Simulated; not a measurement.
**Molecular dynamics, with input and output: GaPH6 (part 1 of 3)**

- system: GaPH6
- method: RKS B3LYP-D4/def2-SVP

It belongs to a series of runs on one base structure; here: dynamics from the highest image of the converged band. Figures and captions count atoms from 1; the log counts them from 0 in places.

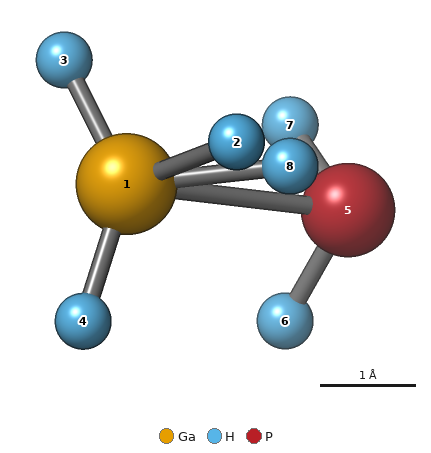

Figure 1. The starting structure (ball-and-stick view, seen at a tilt; atoms are numbered from 1 in the order of the input). Sticks mark near contacts. Bond lengths as drawn: Ga–H 1.55 to 1.76 Å, Ga–P 2.70 Å and H–P 1.43 Å.

The input:
```yaml
crystal:
  periodic: [false, false, false]
  atoms:
    - { symbol: Ga, position_ang: [0.052446, -0.261344, -0.016231] }
    - { symbol: H, position_ang: [-0.088471, 0.166168, 1.657123] }
    - { symbol: H, position_ang: [1.497461, 0.08, -0.46118] }
    - { symbol: H, position_ang: [-1.372311, -0.164557, -0.619968] }
    - { symbol: P, position_ang: [0.161285, -2.67825, 1.183354] }
    - { symbol: H, position_ang: [-0.6781, -3.023036, 0.083108] }
    - { symbol: H, position_ang: [1.387458, -2.802753, 0.465666] }
    - { symbol: H, position_ang: [-0.010468, -0.925426, 1.611528] }
basis:
  gaussian: { orbitals: def2-SVP }
hamiltonian:
  xc: b3lyp
  dispersion: d4
md:
  timestep: 0.5
  n_steps: 200
  ensemble: nve
  temperature: 100.0
  initial_velocities: maxwell_boltzmann
  seed: 5296
```

Run on 1 thread of Arm Neoverse V1, 24 GiB of memory available, shared host.

Launched with:
```bash
dft run input.yaml --threads 1 --pin off --max-ram 2048MiB --backend cpu --events-out ev --progress --plain --runs-dir out
```

The program's output:
```
Engine: dft, aarch64-unknown-linux-gnu
Functional definition: B3LYP
  parameter a0 = 0.2
  parameter ax = 0.72
  parameter ac = 0.81
  exchange = (1 - a0 - ax)*slater_x + ax*b88_x + a0*exact_x
  correlation = (1 - ac)*vwn_rpa_c + ac*lyp_c
849 factors; integrals over basis functions are off by at most 3.2e-4 eV
mean field evaluation 1: about -61753.7708 eV, gradient 2.4e1 eV
mean field evaluation 2: about -61753.7116 eV, gradient 2.9e1 eV
mean field evaluation 4: about -61754.6639 eV, gradient 5.7e-1 eV
mean field evaluation 8: about -61754.6623 eV, gradient 8.6e-3 eV
mean field -61754.66232953 eV, -2269.4419817968 hartree, gradient 1.1e-5 eV, S^2 0.000000; 0 other end points of the search recorded, 0 dependent functions left out
the calculation of the forces begins
reference -61754.66257008 eV, -2269.4419906366 hartree; 26, 26 occupied and 54, 54 virtual orbitals, 849 factors
md step     0: t =     0.00 fs  T =   100.0 K  F+E_penalty+E_count = -61754.91042859 eV  E_kin = 0.077556 eV  conserved = -61754.83287259 eV  (23 SCF iters)
these checks for a lower state are left out or cut short: starts, cluster_reference, orbital_swaps, neighbouring_geometries, increment
849 factors; integrals over basis functions are off by at most 3.1e-4 eV
mean field evaluation 16: about -61754.6632 eV, gradient 4.8e-4 eV
mean field -61754.66107076 eV, -2269.4419355376 hartree, gradient 3.4e-5 eV, S^2 0.000000; 0 other end points of the search recorded, 0 dependent functions left out
the calculation of the forces begins
reference -61754.66131135 eV, -2269.4419443794 hartree; 26, 26 occupied and 54, 54 virtual orbitals, 849 factors
md step     1: t =     0.50 fs  T =    98.4 K  F+E_penalty+E_count = -61754.90914541 eV  E_kin = 0.076285 eV  conserved = -61754.83286016 eV  (25 SCF iters)
[... from here on the SCF iterations and repeated set-up lines of each step are left out, up to the last step ...]
md step     2: t =     1.00 fs  T =    93.9 K  F+E_penalty+E_count = -61754.90564489 eV  E_kin = 0.072815 eV  conserved = -61754.83282981 eV  (25 SCF iters)
md step     3: t =     1.50 fs  T =    87.2 K  F+E_penalty+E_count = -61754.90040616 eV  E_kin = 0.067619 eV  conserved = -61754.83278667 eV  (25 SCF iters)
md step     4: t =     2.00 fs  T =    79.1 K  F+E_penalty+E_count = -61754.89411521 eV  E_kin = 0.061378 eV  conserved = -61754.83273714 eV  (25 SCF iters)
md step     5: t =     2.50 fs  T =    70.8 K  F+E_penalty+E_count = -61754.88756019 eV  E_kin = 0.054872 eV  conserved = -61754.83268823 eV  (22 SCF iters)
md step     6: t =     3.00 fs  T =    63.0 K  F+E_penalty+E_count = -61754.88152071 eV  E_kin = 0.048874 eV  conserved = -61754.83264627 eV  (21 SCF iters)
md step     7: t =     3.50 fs  T =    56.8 K  F+E_penalty+E_count = -61754.87666622 eV  E_kin = 0.044050 eV  conserved = -61754.83261637 eV  (21 SCF iters)
md step     8: t =     4.00 fs  T =    52.7 K  F+E_penalty+E_count = -61754.87347422 eV  E_kin = 0.040872 eV  conserved = -61754.83260186 eV  (21 SCF iters)
md step     9: t =     4.50 fs  T =    51.0 K  F+E_penalty+E_count = -61754.87217702 eV  E_kin = 0.039573 eV  conserved = -61754.83260398 eV  (21 SCF iters)
md step    10: t =     5.00 fs  T =    51.7 K  F+E_penalty+E_count = -61754.87274283 eV  E_kin = 0.040121 eV  conserved = -61754.83262153 eV  (21 SCF iters)
md step    11: t =     5.50 fs  T =    54.5 K  F+E_penalty+E_count = -61754.87489476 eV  E_kin = 0.042244 eV  conserved = -61754.83265120 eV  (22 SCF iters)
md step    12: t =     6.00 fs  T =    58.6 K  F+E_penalty+E_count = -61754.87816610 eV  E_kin = 0.045479 eV  conserved = -61754.83268743 eV  (22 SCF iters)
md step    13: t =     6.50 fs  T =    63.5 K  F+E_penalty+E_count = -61754.88198795 eV  E_kin = 0.049264 eV  conserved = -61754.83272348 eV  (22 SCF iters)
md step    14: t =     7.00 fs  T =    68.4 K  F+E_penalty+E_count = -61754.88579644 eV  E_kin = 0.053044 eV  conserved = -61754.83275210 eV  (25 SCF iters)
md step    15: t =     7.50 fs  T =    72.7 K  F+E_penalty+E_count = -61754.88914512 eV  E_kin = 0.056378 eV  conserved = -61754.83276734 eV  (25 SCF iters)
md step    16: t =     8.00 fs  T =    76.1 K  F+E_penalty+E_count = -61754.89180006 eV  E_kin = 0.059035 eV  conserved = -61754.83276519 eV  (24 SCF iters)
md step    17: t =     8.50 fs  T =    78.7 K  F+E_penalty+E_count = -61754.89380002 eV  E_kin = 0.061055 eV  conserved = -61754.83274482 eV  (23 SCF iters)
md step    18: t =     9.00 fs  T =    80.9 K  F+E_penalty+E_count = -61754.89546623 eV  E_kin = 0.062757 eV  conserved = -61754.83270912 eV  (23 SCF iters)
md step    19: t =     9.50 fs  T =    83.4 K  F+E_penalty+E_count = -61754.89735733 eV  E_kin = 0.064694 eV  conserved = -61754.83266365 eV  (23 SCF iters)
md step    20: t =    10.00 fs  T =    87.1 K  F+E_penalty+E_count = -61754.90018158 eV  E_kin = 0.067566 eV  conserved = -61754.83261566 eV  (24 SCF iters)
md step    21: t =    10.50 fs  T =    93.0 K  F+E_penalty+E_count = -61754.90468765 eV  E_kin = 0.072116 eV  conserved = -61754.83257130 eV  (23 SCF iters)
md step    22: t =    11.00 fs  T =   101.9 K  F+E_penalty+E_count = -61754.91156709 eV  E_kin = 0.079032 eV  conserved = -61754.83253492 eV  (23 SCF iters)
md step    23: t =    11.50 fs  T =   114.6 K  F+E_penalty+E_count = -61754.92139138 eV  E_kin = 0.088883 eV  conserved = -61754.83250795 eV  (23 SCF iters)
md step    24: t =    12.00 fs  T =   131.7 K  F+E_penalty+E_count = -61754.93459651 eV  E_kin = 0.102107 eV  conserved = -61754.83248918 eV  (23 SCF iters)
md step    25: t =    12.50 fs  T =   153.5 K  F+E_penalty+E_count = -61754.95150688 eV  E_kin = 0.119031 eV  conserved = -61754.83247627 eV  (23 SCF iters)
md step    26: t =    13.00 fs  T =   180.4 K  F+E_penalty+E_count = -61754.97237383 eV  E_kin = 0.139904 eV  conserved = -61754.83247020 eV  (23 SCF iters)
md step    27: t =    13.50 fs  T =   212.6 K  F+E_penalty+E_count = -61754.99738301 eV  E_kin = 0.164908 eV  conserved = -61754.83247486 eV  (23 SCF iters)
md step    28: t =    14.00 fs  T =   250.3 K  F+E_penalty+E_count = -61755.02660293 eV  E_kin = 0.194101 eV  conserved = -61754.83250153 eV  (23 SCF iters)
md step    29: t =    14.50 fs  T =   293.0 K  F+E_penalty+E_count = -61755.05983705 eV  E_kin = 0.227269 eV  conserved = -61754.83256812 eV  (23 SCF iters, 3 dispersion substeps)
md step    30: t =    15.00 fs  T =   340.0 K  F+E_penalty+E_count = -61755.09637888 eV  E_kin = 0.263682 eV  conserved = -61754.83269692 eV  (23 SCF iters, 3 dispersion substeps)
md step    31: t =    15.50 fs  T =   389.1 K  F+E_penalty+E_count = -61755.13470434 eV  E_kin = 0.301795 eV  conserved = -61754.83290979 eV  (22 SCF iters, 3 dispersion substeps)
md step    32: t =    16.00 fs  T =   437.1 K  F+E_penalty+E_count = -61755.17219169 eV  E_kin = 0.338977 eV  conserved = -61754.83321503 eV  (22 SCF iters, 3 dispersion substeps)
md step    33: t =    16.50 fs  T =   479.0 K  F+E_penalty+E_count = -61755.20504954 eV  E_kin = 0.371461 eV  conserved = -61754.83358893 eV  (22 SCF iters, 3 dispersion substeps)
md step    34: t =    17.00 fs  T =   509.0 K  F+E_penalty+E_count = -61755.22871842 eV  E_kin = 0.394760 eV  conserved = -61754.83395889 eV  (22 SCF iters, 3 dispersion substeps)
md step    35: t =    17.50 fs  T =   522.0 K  F+E_penalty+E_count = -61755.23900516 eV  E_kin = 0.404812 eV  conserved = -61754.83419330 eV  (23 SCF iters, 3 dispersion substeps)
md step    36: t =    18.00 fs  T =   515.6 K  F+E_penalty+E_count = -61755.23402069 eV  E_kin = 0.399890 eV  conserved = -61754.83413118 eV  (23 SCF iters, 3 dispersion substeps)
md step    37: t =    18.50 fs  T =   493.5 K  F+E_penalty+E_count = -61755.21643576 eV  E_kin = 0.382767 eV  conserved = -61754.83366870 eV  (23 SCF iters, 3 dispersion substeps)
md step    38: t =    19.00 fs  T =   466.6 K  F+E_penalty+E_count = -61755.19477408 eV  E_kin = 0.361899 eV  conserved = -61754.83287477 eV  (23 SCF iters, 3 dispersion substeps)
md step    39: t =    19.50 fs  T =   451.3 K  F+E_penalty+E_count = -61755.18209017 eV  E_kin = 0.350039 eV  conserved = -61754.83205071 eV  (22 SCF iters, 3 dispersion substeps)
md step    40: t =    20.00 fs  T =   463.8 K  F+E_penalty+E_count = -61755.19135070 eV  E_kin = 0.359741 eV  conserved = -61754.83161000 eV  (23 SCF iters, 3 dispersion substeps)
md step    41: t =    20.50 fs  T =   512.6 K  F+E_penalty+E_count = -61755.22933673 eV  E_kin = 0.397523 eV  conserved = -61754.83181343 eV  (23 SCF iters, 3 dispersion substeps)
md step    42: t =    21.00 fs  T =   593.5 K  F+E_penalty+E_count = -61755.29287296 eV  E_kin = 0.460302 eV  conserved = -61754.83257077 eV  (24 SCF iters, 3 dispersion substeps)
md step    43: t =    21.50 fs  T =   691.9 K  F+E_penalty+E_count = -61755.37015348 eV  E_kin = 0.536643 eV  conserved = -61754.83351043 eV  (23 SCF iters, 3 dispersion substeps)
md step    44: t =    22.00 fs  T =   789.0 K  F+E_penalty+E_count = -61755.44619785 eV  E_kin = 0.611954 eV  conserved = -61754.83424357 eV  (23 SCF iters, 3 dispersion substeps)
md step    45: t =    22.50 fs  T =   869.2 K  F+E_penalty+E_count = -61755.50871117 eV  E_kin = 0.674135 eV  conserved = -61754.83457576 eV  (23 SCF iters, 3 dispersion substeps)
md step    46: t =    23.00 fs  T =   924.1 K  F+E_penalty+E_count = -61755.55124466 eV  E_kin = 0.716714 eV  conserved = -61754.83453027 eV  (23 SCF iters, 3 dispersion substeps)
md step    47: t =    23.50 fs  T =   952.7 K  F+E_penalty+E_count = -61755.57314172 eV  E_kin = 0.738892 eV  conserved = -61754.83424944 eV  (23 SCF iters, 3 dispersion substeps)
md step    48: t =    24.00 fs  T =   958.9 K  F+E_penalty+E_count = -61755.57760619 eV  E_kin = 0.743722 eV  conserved = -61754.83388418 eV  (23 SCF iters, 3 dispersion substeps)
md step    49: t =    24.50 fs  T =   948.9 K  F+E_penalty+E_count = -61755.56948243 eV  E_kin = 0.735944 eV  conserved = -61754.83353886 eV  (23 SCF iters, 3 dispersion substeps)
md step    50: t =    25.00 fs  T =   928.9 K  F+E_penalty+E_count = -61755.55364116 eV  E_kin = 0.720381 eV  conserved = -61754.83326050 eV  (23 SCF iters, 3 dispersion substeps)
md step    51: t =    25.50 fs  T =   904.0 K  F+E_penalty+E_count = -61755.53417428 eV  E_kin = 0.701119 eV  conserved = -61754.83305538 eV  (23 SCF iters, 3 dispersion substeps)
md step    52: t =    26.00 fs  T =   878.5 K  F+E_penalty+E_count = -61755.51421043 eV  E_kin = 0.681301 eV  conserved = -61754.83290919 eV  (23 SCF iters, 3 dispersion substeps)
md step    53: t =    26.50 fs  T =   855.2 K  F+E_penalty+E_count = -61755.49606679 eV  E_kin = 0.663265 eV  conserved = -61754.83280194 eV  (23 SCF iters, 3 dispersion substeps)
md step    54: t =    27.00 fs  T =   836.5 K  F+E_penalty+E_count = -61755.48150074 eV  E_kin = 0.648782 eV  conserved = -61754.83271846 eV  (23 SCF iters, 3 dispersion substeps)
md step    55: t =    27.50 fs  T =   824.3 K  F+E_penalty+E_count = -61755.47191020 eV  E_kin = 0.639259 eV  conserved = -61754.83265166 eV  (23 SCF iters, 3 dispersion substeps)
md step    56: t =    28.00 fs  T =   819.8 K  F+E_penalty+E_count = -61755.46841973 eV  E_kin = 0.635815 eV  conserved = -61754.83260430 eV  (23 SCF iters, 3 dispersion substeps)
md step    57: t =    28.50 fs  T =   824.2 K  F+E_penalty+E_count = -61755.47183707 eV  E_kin = 0.639250 eV  conserved = -61754.83258674 eV  (23 SCF iters, 3 dispersion substeps)
md step    58: t =    29.00 fs  T =   838.0 K  F+E_penalty+E_count = -61755.48250171 eV  E_kin = 0.649890 eV  conserved = -61754.83261143 eV  (23 SCF iters, 3 dispersion substeps)
md step    59: t =    29.50 fs  T =   860.5 K  F+E_penalty+E_count = -61755.50007410 eV  E_kin = 0.667379 eV  conserved = -61754.83269542 eV  (23 SCF iters, 3 dispersion substeps)
md step    60: t =    30.00 fs  T =   890.3 K  F+E_penalty+E_count = -61755.52329710 eV  E_kin = 0.690444 eV  conserved = -61754.83285279 eV  (23 SCF iters, 3 dispersion substeps)
md step    61: t =    30.50 fs  T =   924.1 K  F+E_penalty+E_count = -61755.54980638 eV  E_kin = 0.716716 eV  conserved = -61754.83309037 eV  (23 SCF iters, 3 dispersion substeps)
md step    62: t =    31.00 fs  T =   957.6 K  F+E_penalty+E_count = -61755.57606725 eV  E_kin = 0.742667 eV  conserved = -61754.83339991 eV  (23 SCF iters, 3 dispersion substeps)
md step    63: t =    31.50 fs  T =   984.8 K  F+E_penalty+E_count = -61755.59755220 eV  E_kin = 0.763805 eV  conserved = -61754.83374763 eV  (23 SCF iters, 3 dispersion substeps)
md step    64: t =    32.00 fs  T =   999.6 K  F+E_penalty+E_count = -61755.60930244 eV  E_kin = 0.775234 eV  conserved = -61754.83406795 eV  (23 SCF iters, 3 dispersion substeps)
md step    65: t =    32.50 fs  T =   996.3 K  F+E_penalty+E_count = -61755.60698078 eV  E_kin = 0.772721 eV  conserved = -61754.83426002 eV  (22 SCF iters, 3 dispersion substeps)
md step    66: t =    33.00 fs  T =   972.4 K  F+E_penalty+E_count = -61755.58840131 eV  E_kin = 0.754192 eV  conserved = -61754.83420884 eV  (22 SCF iters, 3 dispersion substeps)
md step    67: t =    33.50 fs  T =   930.1 K  F+E_penalty+E_count = -61755.55518900 eV  E_kin = 0.721351 eV  conserved = -61754.83383839 eV  (22 SCF iters, 3 dispersion substeps)
md step    68: t =    34.00 fs  T =   877.5 K  F+E_penalty+E_count = -61755.51376818 eV  E_kin = 0.680582 eV  conserved = -61754.83318642 eV  (23 SCF iters, 3 dispersion substeps)
md step    69: t =    34.50 fs  T =   828.0 K  F+E_penalty+E_count = -61755.47460787 eV  E_kin = 0.642157 eV  conserved = -61754.83245061 eV  (23 SCF iters, 3 dispersion substeps)
md step    70: t =    35.00 fs  T =   795.8 K  F+E_penalty+E_count = -61755.44914056 eV  E_kin = 0.617205 eV  conserved = -61754.83193552 eV  (22 SCF iters, 3 dispersion substeps)
md step    71: t =    35.50 fs  T =   790.8 K  F+E_penalty+E_count = -61755.44522964 eV  E_kin = 0.613339 eV  conserved = -61754.83189073 eV  (23 SCF iters, 3 dispersion substeps)
md step    72: t =    36.00 fs  T =   813.9 K  F+E_penalty+E_count = -61755.46356108 eV  E_kin = 0.631220 eV  conserved = -61754.83234146 eV  (23 SCF iters, 3 dispersion substeps)
md step    73: t =    36.50 fs  T =   856.4 K  F+E_penalty+E_count = -61755.49728762 eV  E_kin = 0.664217 eV  conserved = -61754.83307057 eV  (22 SCF iters, 3 dispersion substeps)
md step    74: t =    37.00 fs  T =   904.4 K  F+E_penalty+E_count = -61755.53516740 eV  E_kin = 0.701397 eV  conserved = -61754.83377035 eV  (23 SCF iters, 3 dispersion substeps)
md step    75: t =    37.50 fs  T =   943.7 K  F+E_penalty+E_count = -61755.56612446 eV  E_kin = 0.731909 eV  conserved = -61754.83421523 eV  (23 SCF iters, 3 dispersion substeps)
md step    76: t =    38.00 fs  T =   965.0 K  F+E_penalty+E_count = -61755.58271834 eV  E_kin = 0.748382 eV  conserved = -61754.83433650 eV  (23 SCF iters, 3 dispersion substeps)
md step    77: t =    38.50 fs  T =   964.7 K  F+E_penalty+E_count = -61755.58234564 eV  E_kin = 0.748154 eV  conserved = -61754.83419118 eV  (23 SCF iters, 3 dispersion substeps)
md step    78: t =    39.00 fs  T =   944.7 K  F+E_penalty+E_count = -61755.56655289 eV  E_kin = 0.732667 eV  conserved = -61754.83388636 eV  (23 SCF iters, 3 dispersion substeps)
md step    79: t =    39.50 fs  T =   910.3 K  F+E_penalty+E_count = -61755.53951163 eV  E_kin = 0.705989 eV  conserved = -61754.83352242 eV  (23 SCF iters, 3 dispersion substeps)
md step    80: t =    40.00 fs  T =   868.2 K  F+E_penalty+E_count = -61755.50650419 eV  E_kin = 0.673335 eV  conserved = -61754.83316902 eV  (23 SCF iters, 3 dispersion substeps)
md step    81: t =    40.50 fs  T =   825.1 K  F+E_penalty+E_count = -61755.47281316 eV  E_kin = 0.639946 eV  conserved = -61754.83286726 eV  (23 SCF iters, 3 dispersion substeps)
md step    82: t =    41.00 fs  T =   787.1 K  F+E_penalty+E_count = -61755.44305376 eV  E_kin = 0.610420 eV  conserved = -61754.83263368 eV  (23 SCF iters, 3 dispersion substeps)
md step    83: t =    41.50 fs  T =   758.7 K  F+E_penalty+E_count = -61755.42085867 eV  E_kin = 0.588388 eV  conserved = -61754.83247022 eV  (23 SCF iters, 3 dispersion substeps)
md step    84: t =    42.00 fs  T =   743.2 K  F+E_penalty+E_count = -61755.40878755 eV  E_kin = 0.576412 eV  conserved = -61754.83237514 eV  (24 SCF iters, 3 dispersion substeps)
md step    85: t =    42.50 fs  T =   742.7 K  F+E_penalty+E_count = -61755.40834510 eV  E_kin = 0.576004 eV  conserved = -61754.83234156 eV  (23 SCF iters, 3 dispersion substeps)
md step    86: t =    43.00 fs  T =   757.8 K  F+E_penalty+E_count = -61755.42004953 eV  E_kin = 0.587684 eV  conserved = -61754.83236569 eV  (23 SCF iters, 3 dispersion substeps)
md step    87: t =    43.50 fs  T =   787.9 K  F+E_penalty+E_count = -61755.44347690 eV  E_kin = 0.611028 eV  conserved = -61754.83244869 eV  (23 SCF iters, 3 dispersion substeps)
md step    88: t =    44.00 fs  T =   831.2 K  F+E_penalty+E_count = -61755.47724865 eV  E_kin = 0.644652 eV  conserved = -61754.83259655 eV  (23 SCF iters, 3 dispersion substeps)
```

Timing: the B3LYP-D4/def2-SVP dynamics run behind this (8 atoms in its input) took 9.2 min of wall time on one thread of Arm Neoverse V1. The machine was shared, so the time is rough. The program was a development build.
